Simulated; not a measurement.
# Geometry relaxation, with input and output: SiH$_{5}$ (charge +1)

- system: SiH$_{5}$, charge +1
- method: RHF-CCSD(T), frozen core/cc-pV(T+d)Z

Figures and captions count atoms from 1; the log counts them from 0 in places.

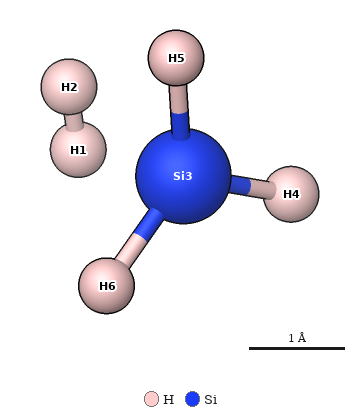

Fig. 1: The starting structure (ball-and-stick view, seen at a tilt; atoms are numbered from 1 in the order of the input). Bond lengths as drawn: H–H 0.79 Å and H–Si 1.47 Å.

## The input
```yaml
crystal:
  periodic: [false, false, false]
  atoms:
    - { symbol: H, position_ang: [-1.47612465, 1.11351221, -0.84527419] }
    - { symbol: H, position_ang: [-0.89322475, 1.61421818, -0.67277327] }
    - { symbol: Si, position_ang: [-0.19408419, 0.00202074, -0.08010404] }
    - { symbol: H, position_ang: [-0.1989871, -0.81060319, -1.30472907] }
    - { symbol: H, position_ang: [0.96123233, 0.87327369, 0.19082348] }
    - { symbol: H, position_ang: [-1.11111164, -0.32732163, 1.0198271] }
total_charge: 1
basis:
  gaussian: { orbitals: "cc-pV(T+d)Z.json" }
correlation:
  method: ccsd_t
relax:
  f_tol: 0.002
  max_steps: 40
```

Hardware: 2 threads of Arm Neoverse V2, 112 GiB of memory available, shared host.

Command:
```bash
dft run input.yaml --threads 2 --pin off --max-ram 5120MiB --backend cpu --events-out ev --progress --plain --runs-dir out
```

## What the program printed
```
The last accepted step is kept in [file] (removed where the run ends without a failure and the disk answers)
Engine: dft, aarch64-unknown-linux-gnu
Functional definition: HF
  exchange = exact_x
  correlation = 0
706 factors; integrals over basis functions are off by at most 2.8e-4 eV
mean field evaluation 1: about -7931.6750 eV, gradient 1.2e1 eV
mean field evaluation 2: about -7931.6750 eV, gradient 1.2e1 eV
mean field evaluation 4: about -7932.4775 eV, gradient 5.1e-1 eV
mean field evaluation 8: about -7932.4788 eV, gradient 1.4e-6 eV
mean field -7932.47878823 eV, -291.5132186402 hartree, gradient 1.6e-6 eV, S^2 0.000000; 0 other end points of the search recorded, 0 dependent functions left out
5 core orbitals not correlated: weight in the atoms' cores, before any rotation towards them, 1.000 or more for the frozen orbitals, at most 0.000 for the correlated occupied ones
reference -7932.47878823 eV, -291.5132186402 hartree; 4, 4 occupied and 100, 100 virtual orbitals, 706 factors
second order -3.88859802 eV of doubles, -0.00000000 eV of singles
cycle   1  -4.49351480 eV  change   -6.0e-1 eV  update   5.5e-2
cycle   2  -4.72848243 eV  change   -2.3e-1 eV  update   1.9e-2
cycle   3  -4.73256503 eV  change   -4.1e-3 eV  update   3.6e-3
cycle   4  -4.73153737 eV  change    1.0e-3 eV  update   1.1e-3
cycle   5  -4.73133413 eV  change    2.0e-4 eV  update   3.5e-4
cycle   6  -4.73130380 eV  change    3.0e-5 eV  update   8.0e-5
cycle   7  -4.73131727 eV  change   -1.3e-5 eV  update   2.2e-5
cycle   8  -4.73132081 eV  change   -3.5e-6 eV  update   6.3e-6
perturbative correction -0.08955338 eV, -0.0032910259 hartree
the calculation of the forces begins
mean field evaluation 16: about -7932.4788 eV, gradient 1.6e-6 eV
relax step   1: F+E_penalty+E_count = -7937.29966242 eV  Δ(F+E_penalty+E_count) = +0.000e0 eV  max|allowed force component| = 2.241e-1 eV/Å  Δτ_max = 0.0000 Å  (39 SCF iters, accepted)
these checks for a lower state are left out or cut short: starts, cluster_reference, orbital_swaps, neighbouring_geometries, increment
706 factors; integrals over basis functions are off by at most 2.6e-4 eV
mean field -7932.49507159 eV, -291.5138170427 hartree, gradient 1.8e-6 eV, S^2 0.000000; 0 other end points of the search recorded, 0 dependent functions left out
5 core orbitals not correlated: weight in the atoms' cores, before any rotation towards them, 1.000 or more for the frozen orbitals, at most 0.000 for the correlated occupied ones
reference -7932.49507159 eV, -291.5138170427 hartree; 4, 4 occupied and 100, 100 virtual orbitals, 706 factors
second order -3.87919354 eV of doubles, -0.00000000 eV of singles
cycle   1  -4.48351900 eV  change   -6.0e-1 eV  update   5.4e-2
cycle   2  -4.71751634 eV  change   -2.3e-1 eV  update   1.9e-2
cycle   3  -4.72144688 eV  change   -3.9e-3 eV  update   3.5e-3
cycle   4  -4.72043724 eV  change    1.0e-3 eV  update   1.1e-3
cycle   5  -4.72023457 eV  change    2.0e-4 eV  update   3.4e-4
cycle   6  -4.72020679 eV  change    2.8e-5 eV  update   7.8e-5
cycle   7  -4.72022063 eV  change   -1.4e-5 eV  update   2.1e-5
cycle   8  -4.72022416 eV  change   -3.5e-6 eV  update   6.0e-6
perturbative correction -0.08814369 eV, -0.0032392207 hartree
the calculation of the forces begins
relax step   2: F+E_penalty+E_count = -7937.30343943 eV  Δ(F+E_penalty+E_count) = -3.777e-3 eV  max|allowed force component| = 7.070e-2 eV/Å  Δτ_max = 0.0168 Å  (25 SCF iters, accepted)
these checks for a lower state are left out or cut short: starts, cluster_reference, orbital_swaps, neighbouring_geometries, increment
706 factors; integrals over basis functions are off by at most 2.6e-4 eV
mean field -7932.49886739 eV, -291.5139565356 hartree, gradient 1.5e-6 eV, S^2 0.000000; 0 other end points of the search recorded, 0 dependent functions left out
5 core orbitals not correlated: weight in the atoms' cores, before any rotation towards them, 1.000 or more for the frozen orbitals, at most 0.000 for the correlated occupied ones
reference -7932.49886739 eV, -291.5139565356 hartree; 4, 4 occupied and 100, 100 virtual orbitals, 706 factors
second order -3.87685486 eV of doubles, -0.00000000 eV of singles
cycle   1  -4.48102904 eV  change   -6.0e-1 eV  update   5.4e-2
cycle   2  -4.71473149 eV  change   -2.3e-1 eV  update   1.9e-2
cycle   3  -4.71863391 eV  change   -3.9e-3 eV  update   3.5e-3
cycle   4  -4.71762933 eV  change    1.0e-3 eV  update   1.1e-3
cycle   5  -4.71742752 eV  change    2.0e-4 eV  update   3.4e-4
cycle   6  -4.71740048 eV  change    2.7e-5 eV  update   7.7e-5
cycle   7  -4.71741420 eV  change   -1.4e-5 eV  update   2.1e-5
cycle   8  -4.71741792 eV  change   -3.7e-6 eV  update   5.9e-6
perturbative correction -0.08772163 eV, -0.0032237103 hartree
the calculation of the forces begins
relax step   3: F+E_penalty+E_count = -7937.30400693 eV  Δ(F+E_penalty+E_count) = -5.675e-4 eV  max|allowed force component| = 1.104e-2 eV/Å  Δτ_max = 0.0068 Å  (26 SCF iters, accepted)
these checks for a lower state are left out or cut short: starts, cluster_reference, orbital_swaps, neighbouring_geometries, increment
706 factors; integrals over basis functions are off by at most 2.7e-4 eV
mean field evaluation 32: about -7932.4994 eV, gradient 6.5e-2 eV
mean field -7932.49945651 eV, -291.5139781855 hartree, gradient 1.1e-6 eV, S^2 0.000000; 0 other end points of the search recorded, 0 dependent functions left out
5 core orbitals not correlated: weight in the atoms' cores, before any rotation towards them, 1.000 or more for the frozen orbitals, at most 0.000 for the correlated occupied ones
reference -7932.49945651 eV, -291.5139781855 hartree; 4, 4 occupied and 100, 100 virtual orbitals, 706 factors
second order -3.87615117 eV of doubles, -0.00000000 eV of singles
cycle   1  -4.48040273 eV  change   -6.0e-1 eV  update   5.4e-2
cycle   2  -4.71422524 eV  change   -2.3e-1 eV  update   1.9e-2
cycle   3  -4.71812694 eV  change   -3.9e-3 eV  update   3.5e-3
cycle   4  -4.71712641 eV  change    1.0e-3 eV  update   1.1e-3
cycle   5  -4.71692504 eV  change    2.0e-4 eV  update   3.4e-4
cycle   6  -4.71689753 eV  change    2.8e-5 eV  update   7.7e-5
cycle   7  -4.71691158 eV  change   -1.4e-5 eV  update   2.1e-5
cycle   8  -4.71691517 eV  change   -3.6e-6 eV  update   5.9e-6
perturbative correction -0.08765893 eV, -0.0032214063 hartree
the calculation of the forces begins
relax step   4: F+E_penalty+E_count = -7937.30403061 eV  Δ(F+E_penalty+E_count) = -2.368e-5 eV  max|allowed force component| = 9.654e-4 eV/Å  Δτ_max = 0.0020 Å  (24 SCF iters, accepted)
706 factors; integrals over basis functions are off by at most 2.7e-4 eV
mean field -7932.49945651 eV, -291.5139781855 hartree, gradient 1.1e-6 eV, S^2 0.000000; 1 other end points of the search recorded, 0 dependent functions left out
5 core orbitals not correlated: weight in the atoms' cores, before any rotation towards them, 1.000 or more for the frozen orbitals, at most 0.000 for the correlated occupied ones
reference -7932.49945651 eV, -291.5139781855 hartree; 4, 4 occupied and 100, 100 virtual orbitals, 706 factors
second order -3.87615117 eV of doubles, -0.00000000 eV of singles
cycle   1  -4.48040273 eV  change   -6.0e-1 eV  update   5.4e-2
cycle   2  -4.71422524 eV  change   -2.3e-1 eV  update   1.9e-2
cycle   3  -4.71812694 eV  change   -3.9e-3 eV  update   3.5e-3
cycle   4  -4.71712642 eV  change    1.0e-3 eV  update   1.1e-3
cycle   5  -4.71692505 eV  change    2.0e-4 eV  update   3.4e-4
cycle   6  -4.71689752 eV  change    2.8e-5 eV  update   7.7e-5
cycle   7  -4.71691157 eV  change   -1.4e-5 eV  update   2.1e-5
cycle   8  -4.71691515 eV  change   -3.6e-6 eV  update   5.9e-6
```

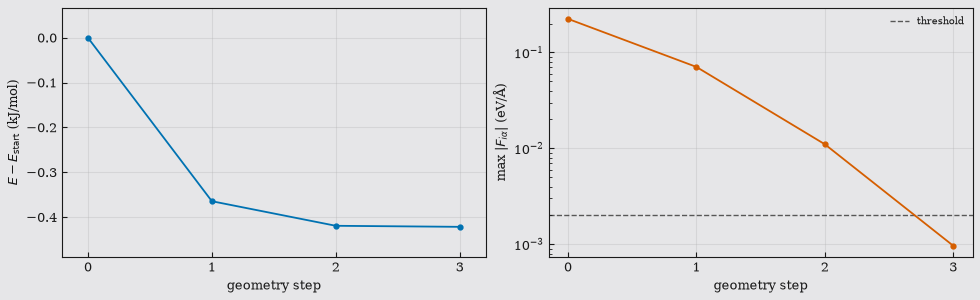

Fig. 2: Progress of the relaxation, step by step (the first geometry is step 0 here and step 1 in the log).

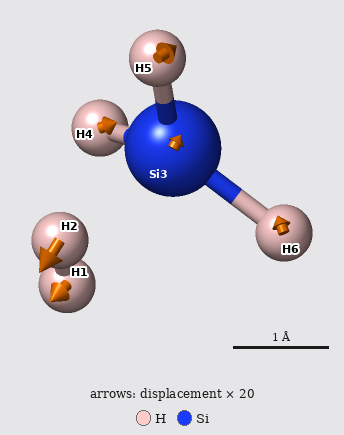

Fig. 3: The starting structure with the displacements as orange arrows, magnified 20 times (ball-and-stick view, seen at a tilt). The two geometries are laid on each other by the best rigid fit. Over 3 geometry steps the energy falls by 0.42 kJ/mol. The largest force component goes from 0.22 to 0.00097 eV/Å. H2 moves most after the best rigid fit: 0.021 Å. Largest moves by element: H 0.021 Å, Si 0.008 Å. Among the contacts that change: H1–H2 0.788 → 0.777 Å, Si3–H4 1.470 → 1.462 Å. (Atoms are counted from 1 in the order of the input.)

```
perturbative correction -0.08765893 eV, -0.0032214062 hartree
the calculation of the forces begins
Total energy: -7937.30403059 eV, -291.6905430262 hartree
Atom 0 at    -1.483256     1.126137    -0.849640 Å, force    -0.000212    -0.000706     0.000314 eV/Å
Atom 1 at    -0.909601     1.623143    -0.681415 Å, force     0.000148     0.000392    -0.000225 eV/Å
Atom 2 at    -0.187234    -0.001790    -0.076984 Å, force     0.000857     0.000165     0.000208 eV/Å
Atom 3 at    -0.195323    -0.811243    -1.294850 Å, force    -0.000400    -0.000257    -0.000840 eV/Å
Atom 4 at     0.965477     0.858949     0.195575 Å, force     0.000572     0.000422     0.000192 eV/Å
Atom 5 at    -1.102363    -0.330096     1.015083 Å, force    -0.000965    -0.000016     0.000350 eV/Å
Dipole moment:    -0.151648     0.208816    -0.104064 e Å
```

## Trajectory as extended XYZ (Å, eV, eV/Å), 4 frames, from step=1 to step=4
```
6
Properties=species:S:1:pos:R:3:forces:R:3 step=1 energy=-7937.29966
H    -1.4761    1.1135   -0.8453    0.1578   0.2002   0.0367
H    -0.8932    1.6142   -0.6728   -0.2241  -0.1241  -0.0778
Si   -0.1941    0.0020   -0.0801    0.0743  -0.0615   0.0393
H    -0.1990   -0.8106   -1.3047    0.0028   0.0678   0.1256
H     0.9612    0.8733    0.1908   -0.1034  -0.1033  -0.0182
H    -1.1111   -0.3273    1.0198    0.0926   0.0209  -0.1055
6
Properties=species:S:1:pos:R:3:forces:R:3 step=2 energy=-7937.30344
H    -1.4826    1.1246   -0.8494    0.0055   0.0232  -0.0013
H    -0.9071    1.6208   -0.6797   -0.0253   0.0064  -0.0128
Si   -0.1923    0.0037   -0.0801    0.0658  -0.0707   0.0398
H    -0.1943   -0.8126   -1.2958   -0.0126   0.0325   0.0239
H     0.9664    0.8593    0.1958   -0.0440  -0.0112  -0.0146
H    -1.1024   -0.3308    1.0169    0.0105   0.0199  -0.0350
6
Properties=species:S:1:pos:R:3:forces:R:3 step=3 energy=-7937.30401
H    -1.4824    1.1252   -0.8492   -0.0086  -0.0014  -0.0033
H    -0.9086    1.6217   -0.6806    0.0018   0.0110  -0.0014
Si   -0.1881   -0.0009   -0.0775    0.0090  -0.0090   0.0054
H    -0.1956   -0.8106   -1.2949   -0.0011  -0.0028  -0.0052
H     0.9648    0.8593    0.1952    0.0034   0.0033   0.0007
H    -1.1025   -0.3295    1.0147   -0.0046  -0.0011   0.0038
6
Properties=species:S:1:pos:R:3:forces:R:3 step=4 energy=-7937.30403
H    -1.4833    1.1261   -0.8496   -0.0002  -0.0007   0.0003
H    -0.9096    1.6231   -0.6814    0.0001   0.0004  -0.0002
Si   -0.1872   -0.0018   -0.0770    0.0009   0.0002   0.0002
H    -0.1953   -0.8112   -1.2949   -0.0004  -0.0003  -0.0008
H     0.9655    0.8589    0.1956    0.0006   0.0004   0.0002
H    -1.1024   -0.3301    1.0151   -0.0010   0.0000   0.0003
```

## Key numbers

- outcome: converged
- total energy: −7937.3040 eV
- mean-field energy: −7932.4995 eV
- CCSD correlation: −4.7169 eV
- (T) correction: −0.0877 eV
- T1 diagnostic: 0.009
- SCF solution under orbital rotations: stable
- largest force (length of the vector) at the end: 0.001 eV/Å
- wall time: 36 s (CPU time 72 s)
- peak memory: 0.63 GiB
